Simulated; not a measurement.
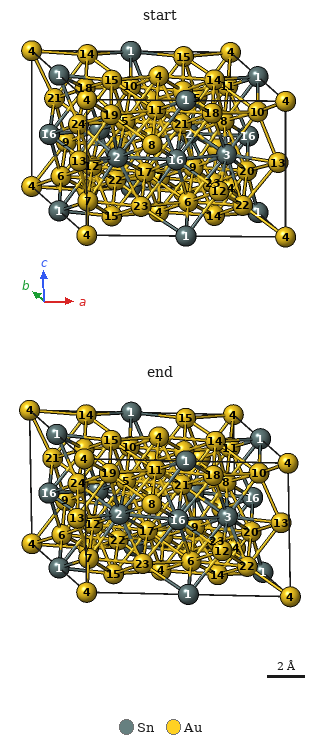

The structure of crystalline SnAu$_{5}$ (a generated structure, set up in P1) (coarse preliminary run) before (top) and after (bottom) a relaxation, at one scale.

The picture is a ball-and-stick view of the conventional cell (2 times the calculation's cell), seen slightly off an axis. Lengths and directions refer to the drawn axes.

Case: Au and Sn exchanged on 1 pairs of sites drawn at random in a supercell of the crystal, relaxed further on a centred mesh.

The calculation used an electronic-structure code, DFT PBE, scalar-relativistic, plane waves, PAW. Set-up: plane-wave cutoff 420 eV; k-point mesh 3 × 3 × 3; occupations gaussian; smearing width 0.1 eV; no spin polarisation; cell and atoms relaxed; force threshold 0.04 eV/Å; at most 25 steps.

Question: Summarise the run.

Answer: The largest move relative to the cell is that of Au13, 0.16 Å along +b. By element the largest moves are Au 0.16 Å, Sn 0.14 Å. The drawn cell changes at constant volume: a 11.415 → 11.708 Å (+2.6 %), b 10.443 → 10.371 Å (−0.7 %), c 7.710 → 7.596 Å (−1.5 %), β 95.1° → 96.8°. Among the contacts that change: Au13–Au20 3.372 → 3.118 Å, Sn2–Au11 3.338 → 3.144 Å, Sn3–Au6 3.335 → 3.144 Å, Au17–Au21 3.328 → 3.146 Å. The space group stays C2 (No. 5). Over 4 accepted moves (6 points after the start) the energy falls by 96.0 meV per cell of the calculation. The largest force component goes from 0.094 to 0.026 eV/Å. The pressure goes from 0.34 to −0.11 GPa. The line search rejected the trial step at point 4 of the run. At 1 point the geometry stayed and the basis and grid were re-selected for the new cell (energy shift of less than 0.05 meV per cell of the calculation at most each time).

Run time: the PBE cell relaxation behind this (24 atoms in its input) needed 6.7 min of wall time on 4 threads of Intel Xeon at 2.7 GHz, with a peak memory of 3.2 GiB. Command: `dft run input.yaml --threads 4 --pin off --max-ram 9216MiB --backend cpu --events-out ev --progress --plain --runs-dir out`. The host was shared, so the time is rough. The program was a development build.
